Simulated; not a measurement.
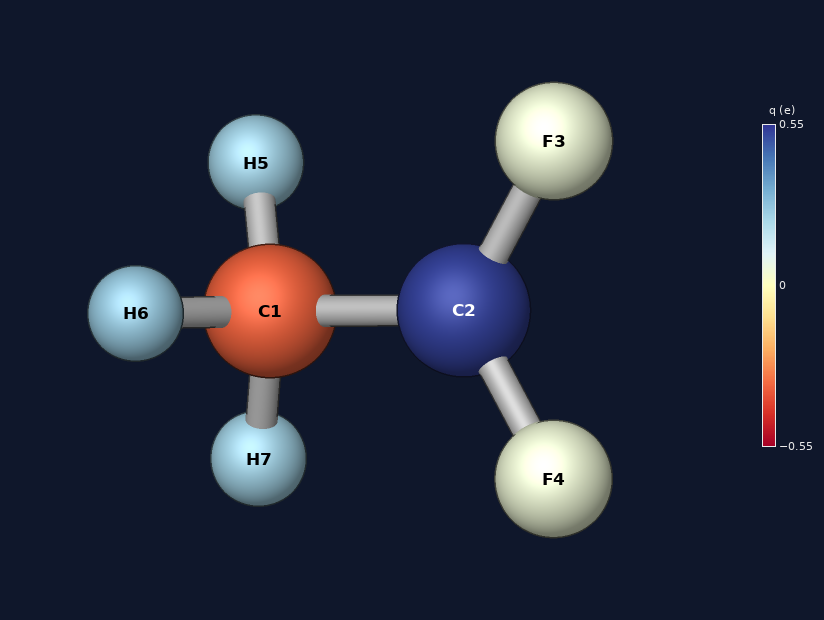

Atoms are coloured by their Mulliken charges. The species has charge +1 and is a spin singlet. The computed structure is the end point of a PBE0-D4/def2-TZVP optimisation. No frequency run is at hand to confirm it as a minimum. Properties computed with RKS PBE0-D4/def2-TZVP.

Give the Mulliken charges atom by atom.

```csv
atom,value (e)
C1,−0.35
C2,0.53
F3,0.05
F4,0.05
H5,0.23
H6,0.25
H7,0.24
```

Mulliken values depend strongly on the basis set and can even reverse the polarity of a bond.

The PBE0-D4/def2-TZVP run behind this (7 atoms in its input) took 29 s of wall time on 2 threads of Arm Neoverse V1. The host was shared with other jobs. The program was a development build.
